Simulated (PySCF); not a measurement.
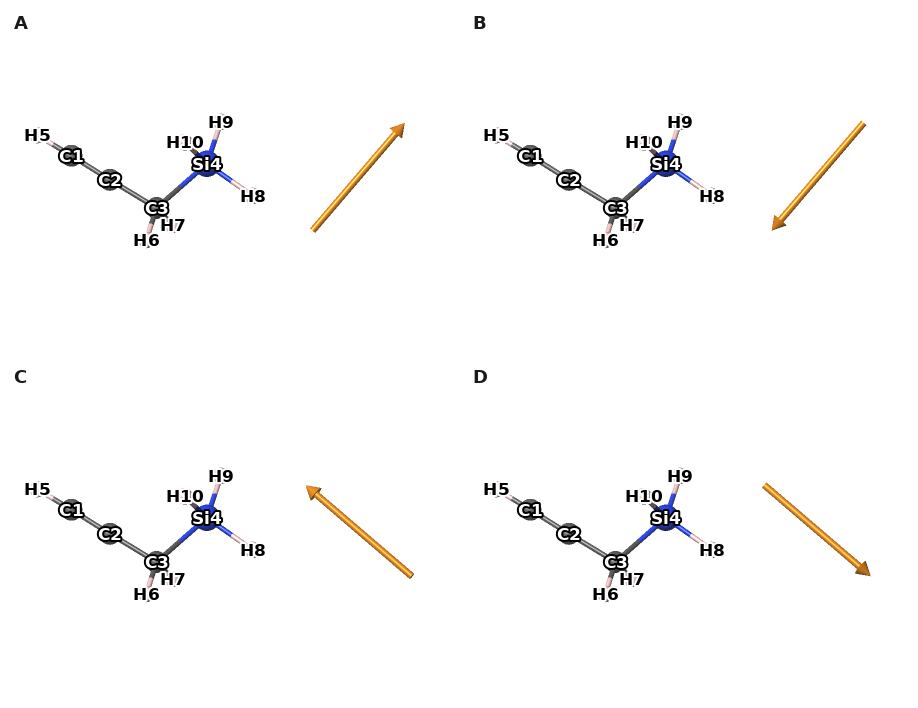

The same molecule four times, each with an arrow. The geometry was computed by an optimisation with GFN2-xTB. No frequency run is at hand to confirm it as a minimum. Method: PBE0/pcSseg-1, gas phase (PySCF 2.14.0).

Which arrow points along the dipole moment, from the negative to the positive end?

D. The dipole moment is 0.69 D; it points from the side of H5 to the side of H8 (the outermost atoms at the two ends).

The geometry is semi-empirical. Around Si such bond lengths and angles can be off by a tenth of an ångström or more and by several degrees, and values that hang on the shape move with them.

Run time: the PBE0/pcSseg-1 NMR shielding run behind this (10 atoms in its input) took 24 s (wall time) on one thread (processor not recorded).
